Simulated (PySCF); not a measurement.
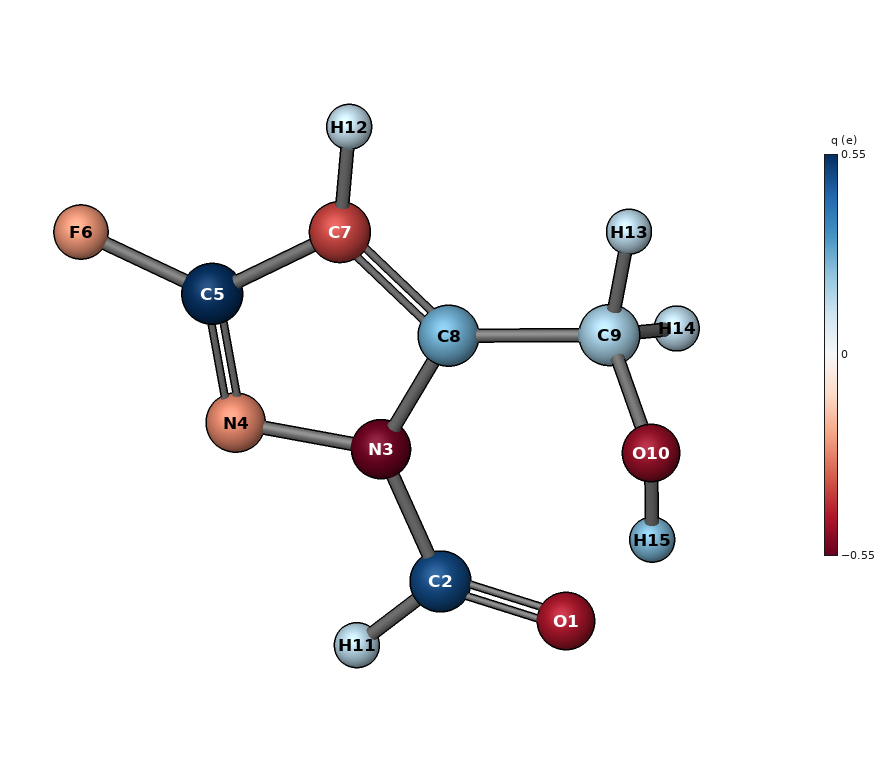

Atoms are coloured by their Mulliken charges. The computed structure is the end point of a PBE0-D3(BJ)/def2-SVP optimisation. No frequency run is at hand to confirm it as a minimum. Level of theory: PBE0/pcSseg-1 in dimethylsulfoxide (IEF-PCM) (PySCF 2.14.0).

Question: Which atom carries the highest charge (most positive or least negative)?

Answer: C5 (0.55 e).

Question: And the lowest?

Answer: N3 (−0.53 e).

Give the Mulliken charges atom by atom.

```
atom  value (e)
  O1      −0.45
  C2       0.50
  N3      −0.53
  N4      −0.27
  C5       0.55
  F6      −0.24
  C7      −0.37
  C8       0.27
  C9       0.19
 O10      −0.48
 H11       0.15
 H12       0.13
 H13       0.15
 H14       0.15
 H15       0.25
```

Mulliken values depend strongly on the basis set and can even reverse the polarity of a bond.

Cost: the PBE0/pcSseg-1 NMR shielding run behind this (15 atoms in its input) took 53 s of wall time on one thread (processor not recorded).
